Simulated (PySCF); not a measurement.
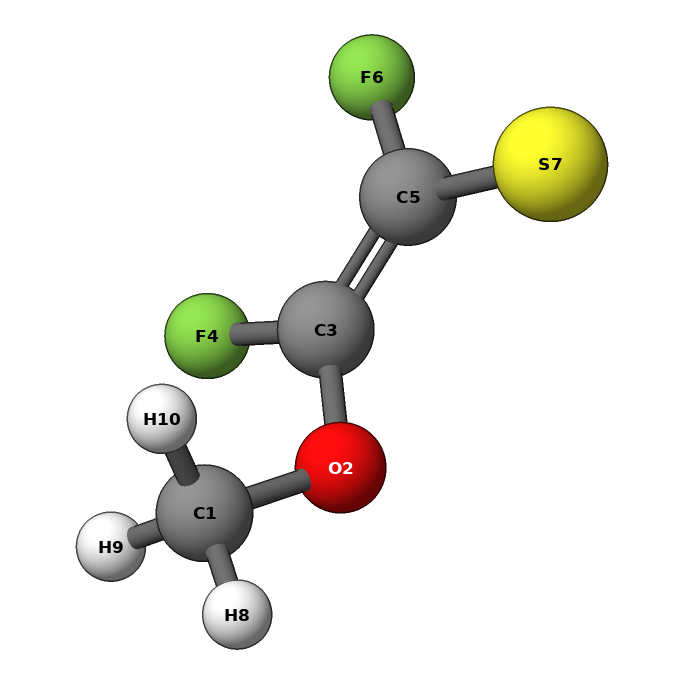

The questions are on isotropic NMR shieldings of the F atoms. Charge −1, singlet. Geometry: an image of a reaction path computed with GFN2-xTB, not a minimum. Method: GIAO PBE0/pcSseg-1 NMR shielding, non-relativistic, gas phase (PySCF 2.14.0).

Give the isotropic NMR shieldings of the F atoms atom by atom.

| atom | σ (ppm) |
| --- | --- |
| F4 | 328.6 |
| F6 | 276.1 |

The PBE0/pcSseg-1 NMR shielding run behind this (10 atoms in its input) took 18 s (wall time) on one thread (processor not recorded).
